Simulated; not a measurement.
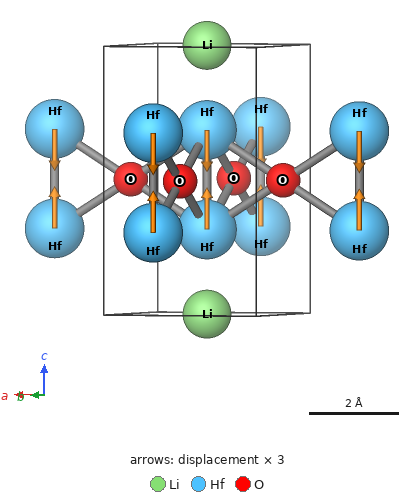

This is a relaxation of crystalline LiHf2O2 (a generated structure, set up in P4/mmm) (coarse preliminary run). The starting structure is drawn; orange arrows show the displacements (the part carried along by the change of the cell is left out), magnified 3 times.

A ball-and-stick model of the cell of the calculation, seen from a free direction.

All numbers below come from DFT PBE, scalar-relativistic, plane waves, PAW. Settings: plane-wave cutoff 420 eV; k-point mesh 6 × 6 × 4; occupations gaussian; smearing width 0.1 eV; no spin polarisation; cell and atoms relaxed; force threshold 0.04 eV/Å; at most 70 steps.

Question: What happened in the run?

Answer: The energy falls by 5.328 eV per cell of the calculation in 12 accepted moves (15 points after the start). Largest force component: 0.54 eV/Å at the start, 0.026 eV/Å at the end. Pressure: 20.67 GPa at the start and 0.07 GPa at the end. At 3 points the geometry stayed and the basis and grid were re-selected for the new cell (energy shift of 0.505 eV per cell of the calculation at most each time). The largest moves relative to the cell, 0.32 Å, are those of Hf atoms. Li and O stay in place. Cell: a = b 3.659 → 3.403 Å (−7.0 %), c 6.087 → 8.791 Å (+44.4 %). Volume +24.9 %. Some distances before and after: Hf–Li 1.915 → 3.087 Å, Hf–Hf 2.256 → 2.617 Å, Hf–Hf 3.659 → 3.403 Å. Among the angles between lasting bonds that change: Hf–O–Hf 116.7° → 104.9°, Hf–O–Hf 63.3° → 75.1°, O–Hf–O 116.7° → 104.9°. The space group stays P4/mmm (No. 123).

Limits of the set-up: without a dispersion correction the spacing of layers or molecules that only dispersion holds together is unreliable.

Cost: the PBE cell relaxation behind this (5 atoms in its input) took 1.9 min of wall time on one thread of Arm Neoverse V2, with a peak memory of 0.41 GiB. The command was `dft run input.yaml --threads 1 --pin off --max-ram 2560MiB --backend cpu --events-out ev --progress --plain --runs-dir out`. The host was shared, so the time is rough. The program was a development build.
